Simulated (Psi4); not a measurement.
# Frequency calculation of PH2F (part 1 of 3)

PH2F (phosphinous fluoride(8ci,9ci)), SMILES FP, computed with HF/heavy-aug-cc-pVTZ, UHF (Psi4 1.11).

The geometry comes from this level: GFN2-xTB.

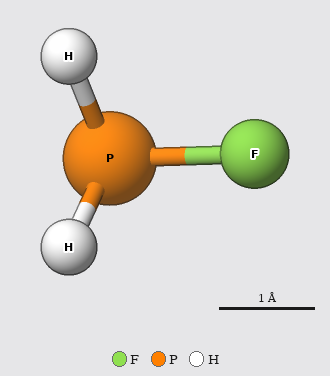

Figure 1. The structure as given in the input (ball-and-stick view, seen on its broad side). Bond lengths as drawn: F–P 1.63 Å and H–P 1.41 Å.

Input (fh2p.py):
```python
import psi4

psi4.set_memory(1600000000)
psi4.set_num_threads(1)
psi4.core.set_output_file('psi4.out', False)

mol = psi4.geometry("""
0 1
F      1.160540     0.668850    -0.222660
P     -0.072030    -0.369080    -0.479670
H     -1.053910     0.574260    -0.129560
H     -0.034600    -0.874030     0.831900
units angstrom
symmetry c1
no_reorient
no_com
""")

psi4.set_options({
    'basis': 'heavy-aug-cc-pVTZ',
    'reference': 'uhf',
    'scf_type': 'df',
    't': 273.15,
    'p': 100000.0,
})

energy_value, wavefunction = psi4.frequencies("hf", molecule=mol, return_wfn=True)
print(f'total energy {energy_value:.8f} hartree = {energy_value * 27.211386:.5f} eV')
print('wavenumbers / cm^-1:', wavefunction.frequencies().np.round(1))
for k in ('ZPVE', 'ENTHALPY', 'GIBBS FREE ENERGY'):
    print(f'{k}: {psi4.variable(k):.8f} Eh')
for k, v in sorted(psi4.core.scalar_variables().items()):
    print(f'{k:45s} {v:18.10f}')
```

Run on 1 thread of Intel Xeon (Granite Rapids), 96 GiB of memory available, shared host.

Launched with:
```bash
python fh2p.py
```

Output:
```
gradient() will perform analytic gradient computation.

   => Loading Basis Set <=

    Name: HEAVY-AUG-CC-PVTZ
    Role: ORBITAL
    Keyword: BASIS

         ---------------------------------------------------------
                                   SCF
                              UHF Reference
                        1 Threads,   1525 MiB Core
         ---------------------------------------------------------

  ==> Geometry <==

    Molecular point group: c1
    Full point group: C1

    Geometry (in Angstrom), charge = 0, multiplicity = 1:

       Center              X                  Y                   Z               Mass
    ------------   -----------------  -----------------  -----------------  -----------------
         F            1.160540000000     0.668850000000    -0.222660000000    18.998403162730
         P           -0.072030000000    -0.369080000000    -0.479670000000    30.973761998420
         H           -1.053910000000     0.574260000000    -0.129560000000     1.007825032230
         H           -0.034600000000    -0.874030000000     0.831900000000     1.007825032230

  Running in c1 symmetry.

  Rotational constants: A =      1.33600  B =      0.43334  C =      0.35545 [cm^-1]
  Rotational constants: A =  40052.13818  B =  12991.35273  C =  10656.04836 [MHz]
  Nuclear repulsion =   59.629017542260598

  Charge       = 0
  Multiplicity = 1
  Electrons    = 26
  Nalpha       = 13
  Nbeta        = 13

  ==> Algorithm <==

  SCF Algorithm Type is DF.
  DIIS enabled.
  MOM disabled.
  Fractional occupation disabled.
  Guess Type is SAD.
  Energy threshold   = 1.00e-08
  Density threshold  = 1.00e-08
  Integral threshold = 1.00e-12

  ==> Primary Basis <==

  Basis Set: HEAVY-AUG-CC-PVTZ
    Blend: HEAVY-AUG-CC-PVTZ
    Number of shells: 42
    Number of basis functions: 124
    Number of Cartesian functions: 144
    Spherical Harmonics?: true
    Max angular momentum: 3

   => Loading Basis Set <=

    Name: (HEAVY-AUG-CC-PVTZ AUX)
    Role: JKFIT
    Keyword: DF_BASIS_SCF

  ==> Integral Setup <==

  DFHelper Memory: AOs need 0.039 GiB; user supplied 1.118 GiB.
  SCF_SUBTYPE=INCORE selected. In-core MEM_DF algorithm will be used.
  Using in-core AOs.

  ==> MemDFJK: Density-Fitted J/K Matrices <==

    J tasked:                   Yes
    K tasked:                   Yes
    wK tasked:                   No
    Memory [MiB]:              1144
    Algorithm:                 Core
    Schwarz Cutoff:           1E-12
    Mask sparsity (%):       0.0000
    Fitting Condition:        1E-10

   => Auxiliary Basis Set <=

  Basis Set: (HEAVY-AUG-CC-PVTZ AUX)
    Blend: HEAVY-AUG-CC-PVTZ-JKFIT
    Number of shells: 92
    Number of basis functions: 310
    Number of Cartesian functions: 381
    Spherical Harmonics?: true
    Max angular momentum: 4

  Minimum eigenvalue in the overlap matrix is 7.1596440162E-04.
  Reciprocal condition number of the overlap matrix is 1.1444420838E-04.
    Using symmetric orthogonalization.

  ==> Pre-Iterations <==

  SCF Guess: Superposition of Atomic Densities via on-the-fly atomic UHF (no occupation information).

   -------------------------
    Irrep   Nso     Nmo
   -------------------------
     A        124     124
   -------------------------
    Total     124     124
   -------------------------

  ==> Iterations <==

                           Total Energy        Delta E     RMS |[F,P]|

   @DF-UHF iter SAD:  -440.88462211081026   -4.40885e+02   0.00000e+00
   @DF-UHF iter   1:  -441.36191372577127   -4.77292e-01   2.43254e-03 ADIIS/DIIS
   @DF-UHF iter   2:  -441.39389539492021   -3.19817e-02   1.51821e-03 ADIIS/DIIS
   @DF-UHF iter   3:  -441.40379920542665   -9.90381e-03   2.45022e-04 ADIIS/DIIS
   @DF-UHF iter   4:  -441.40462049498615   -8.21290e-04   5.50940e-05 DIIS
   @DF-UHF iter   5:  -441.40469938436496   -7.88894e-05   1.35903e-05 DIIS
   @DF-UHF iter   6:  -441.40470459298410   -5.20862e-06   2.44972e-06 DIIS
   @DF-UHF iter   7:  -441.40470473421914   -1.41235e-07   5.59600e-07 DIIS
   @DF-UHF iter   8:  -441.40470474061885   -6.39972e-09   1.38538e-07 DIIS
   @DF-UHF iter   9:  -441.40470474107383   -4.54975e-10   4.12123e-08 DIIS
   @DF-UHF iter  10:  -441.40470474111947   -4.56453e-11   1.52085e-08 DIIS
   @DF-UHF iter  11:  -441.40470474112857   -9.09495e-12   3.44708e-09 DIIS
  Energy and wave function converged.

  ==> Post-Iterations <==

   @Spin Contamination Metric:  -1.065814104E-13
   @S^2 Expected:                0.000000000E+00
   @S^2 Observed:               -1.065814104E-13
   @S   Expected:                0.000000000E+00
   @S   Observed:                0.000000000E+00

    Orbital Energies [Eh]
    ---------------------

    Alpha Occupied:

       1A    -80.011391     2A    -26.290667     3A     -7.547066
       4A     -5.440683     5A     -5.439742     6A     -5.438740
       7A     -1.589598     8A     -0.873646     9A     -0.683295
      10A     -0.679330    11A     -0.647897    12A     -0.518557
      13A     -0.406567

    Alpha Virtual:

      14A      0.051708    15A      0.067419    16A      0.070786
      17A      0.081707    18A      0.137412    19A      0.138683
      20A      0.192708    21A      0.206887    22A      0.227889
      23A      0.231144    24A      0.278663    25A      0.279805
      26A      0.286911    27A      0.304449    28A      0.321363
      29A      0.386052    30A      0.387128    31A      0.488184
      32A      0.546667    33A      0.551006    34A      0.568099
      35A      0.598837    36A      0.610969    37A      0.623442
      38A      0.626299    39A      0.632273    40A      0.677435
      41A      0.702713    42A      0.717675    43A      0.760958
      44A      0.763031    45A      0.919526    46A      0.974888
      47A      1.035270    48A      1.062710    49A      1.088962
      50A      1.091225    51A      1.150286    52A      1.193957
      53A      1.208197    54A      1.310165    55A      1.315122
      56A      1.398377    57A      1.424508    58A      1.429767
      59A      1.573121    60A      1.574327    61A      1.580693
      62A      1.669280    63A      1.674203    64A      1.689552
      65A      1.838415    66A      1.844517    67A      1.852475
      68A      1.900867    69A      1.925339    70A      1.967583
      71A      2.011296    72A      2.107496    73A      2.161540
      74A      2.339776    75A      2.549114    76A      2.732764
      77A      2.913126    78A      2.919099    79A      2.938993
      80A      2.954093    81A      2.962980    82A      3.027111
      83A      3.054856    84A      3.157397    85A      3.214045
      86A      3.342489    87A      3.399741    88A      3.440098
      89A      3.478244    90A      3.609493    91A      3.676072
      92A      3.793408    93A      3.809728    94A      3.838481
      95A      3.913296    96A      3.943941    97A      4.170653
      98A      4.243038    99A      4.270006   100A      4.330303
     101A      4.335395   102A      4.493461   103A      4.497705
     104A      4.624077   105A      4.716517   106A      4.752367
     107A      5.170622   108A      5.498658   109A      5.514134
     110A      5.794613   111A      6.443188   112A      8.857167
     113A      8.860292   114A      8.950066   115A      9.002806
     116A      9.200137   117A      9.216512   118A      9.219163
     119A      9.386695   120A      9.413742   121A      9.489380
     122A      9.491202   123A      9.585229   124A     14.606403

    Beta Occupied:

       1A    -80.011391     2A    -26.290667     3A     -7.547066
       4A     -5.440683     5A     -5.439742     6A     -5.438740
       7A     -1.589598     8A     -0.873646     9A     -0.683295
      10A     -0.679330    11A     -0.647897    12A     -0.518557
      13A     -0.406567

    Beta Virtual:

      14A      0.051708    15A      0.067419    16A      0.070786
      17A      0.081707    18A      0.137412    19A      0.138683
      20A      0.192708    21A      0.206887    22A      0.227889
      23A      0.231144    24A      0.278663    25A      0.279805
      26A      0.286911    27A      0.304449    28A      0.321363
      29A      0.386052    30A      0.387128    31A      0.488184
      32A      0.546667    33A      0.551006    34A      0.568099
      35A      0.598837    36A      0.610969    37A      0.623442
      38A      0.626299    39A      0.632273    40A      0.677435
      41A      0.702713    42A      0.717675    43A      0.760958
      44A      0.763031    45A      0.919526    46A      0.974888
      47A      1.035270    48A      1.062710    49A      1.088962
      50A      1.091225    51A      1.150286    52A      1.193957
      53A      1.208197    54A      1.310165    55A      1.315122
      56A      1.398377    57A      1.424508    58A      1.429767
      59A      1.573121    60A      1.574327    61A      1.580693
      62A      1.669280    63A      1.674203    64A      1.689552
      65A      1.838415    66A      1.844517    67A      1.852475
      68A      1.900867    69A      1.925339    70A      1.967583
      71A      2.011296    72A      2.107496    73A      2.161540
      74A      2.339776    75A      2.549114    76A      2.732764
      77A      2.913126    78A      2.919099    79A      2.938993
      80A      2.954093    81A      2.962980    82A      3.027111
      83A      3.054856    84A      3.157397    85A      3.214045
      86A      3.342489    87A      3.399741    88A      3.440098
      89A      3.478244    90A      3.609493    91A      3.676072
      92A      3.793408    93A      3.809728    94A      3.838481
      95A      3.913296    96A      3.943941    97A      4.170653
      98A      4.243038    99A      4.270006   100A      4.330303
     101A      4.335395   102A      4.493461   103A      4.497705
     104A      4.624077   105A      4.716517   106A      4.752367
     107A      5.170622   108A      5.498658   109A      5.514134
     110A      5.794613   111A      6.443188   112A      8.857167
     113A      8.860292   114A      8.950066   115A      9.002806
     116A      9.200137   117A      9.216512   118A      9.219163
     119A      9.386695   120A      9.413742   121A      9.489380
     122A      9.491202   123A      9.585229   124A     14.606403

    Final Occupation by Irrep:
              A
    DOCC [    13 ]
    SOCC [     0 ]
    NA   [    13 ]
    NB   [    13 ]

  @DF-UHF Final Energy:  -441.40470474112857

   => Energetics <=

    Nuclear Repulsion Energy =             59.6290175422605984
    One-Electron Energy =                -730.9330851574084136
    Two-Electron Energy =                 229.8993628740192037
    Total Energy =                       -441.4047047411286258

  UHF NO Occupations:
  HONO-2 :   11  A 2.0000000
  HONO-1 :   12  A 2.0000000
  HONO-0 :   13  A 2.0000000
  LUNO+0 :   14  A 0.0000000
  LUNO+1 :   15  A 0.0000000
  LUNO+2 :   16  A 0.0000000
  LUNO+3 :   17  A 0.0000000

Computation Completed

Properties will be evaluated at   0.000000,   0.000000,   0.000000 [a0]

Properties computed using the SCF density matrix

 Multipole Moments:

 ------------------------------------------------------------------------------------
     Multipole            Electronic (a.u.)      Nuclear  (a.u.)        Total (a.u.)
 ------------------------------------------------------------------------------------

 L = 1.  Multiply by 2.5417464519 to convert [e a0] to [Debye]
 Dipole X            :        -16.2179481           15.6391844           -0.5787637
 Dipole Y            :         -0.6499261            0.3471049           -0.3028212
 Dipole Z            :         16.2136134          -16.0563415            0.1572719
 Magnitude           :                                                    0.6718649

 ------------------------------------------------------------------------------------

	total time  =          1 seconds =       0.02 minutes

         ------------------------------------------------------------
                                   SCF GRAD
         ------------------------------------------------------------

  ==> Geometry <==

    Molecular point group: c1
    Full point group: C1

    Geometry (in Angstrom), charge = 0, multiplicity = 1:

       Center              X                  Y                   Z               Mass
    ------------   -----------------  -----------------  -----------------  -----------------
         F            1.160540000000     0.668850000000    -0.222660000000    18.998403162730
         P           -0.072030000000    -0.369080000000    -0.479670000000    30.973761998420
         H           -1.053910000000     0.574260000000    -0.129560000000     1.007825032230
         H           -0.034600000000    -0.874030000000     0.831900000000     1.007825032230

  Nuclear repulsion =   59.629017542260598

  ==> Basis Set <==

  Basis Set: HEAVY-AUG-CC-PVTZ
    Blend: HEAVY-AUG-CC-PVTZ
    Number of shells: 42
    Number of basis functions: 124
    Number of Cartesian functions: 144
    Spherical Harmonics?: true
    Max angular momentum: 3

  ==> DFJKGrad: Density-Fitted SCF Gradients <==

    Gradient:                    1
    J tasked:                  Yes
    K tasked:                  Yes
    wK tasked:                  No
    Integrals threads:           1
    Memory [MiB]:             1144
    Schwarz Cutoff:          1E-12
    Fitting Condition:       1E-10

   => Auxiliary Basis Set <=

  Basis Set: (HEAVY-AUG-CC-PVTZ AUX)
    Blend: HEAVY-AUG-CC-PVTZ-JKFIT
    Number of shells: 92
    Number of basis functions: 310
    Number of Cartesian functions: 381
    Spherical Harmonics?: true
    Max angular momentum: 4

  -Total Gradient:
     Atom            X                  Y                   Z
    ------   -----------------  -----------------  -----------------
       1        0.011589565711     0.015248743457     0.010700967222
       2       -0.020760988702    -0.025338097186    -0.016187121589
       3        0.006474649215     0.002352171110     0.004525206429
       4        0.002696773776     0.007737182619     0.000960947937

	total time  =          1 seconds =       0.02 minutes

  Based on options and gradient (rms=1.28E-02), recommend projecting translations and not projecting rotations.
hessian() will perform analytic frequency computation.

   => Loading Basis Set <=
```

The Psi4 run behind this (4 atoms in its input) took 61 s (wall time) on one thread of Intel Xeon 6975P-C (Granite Rapids). The machine was shared, so the time is rough.
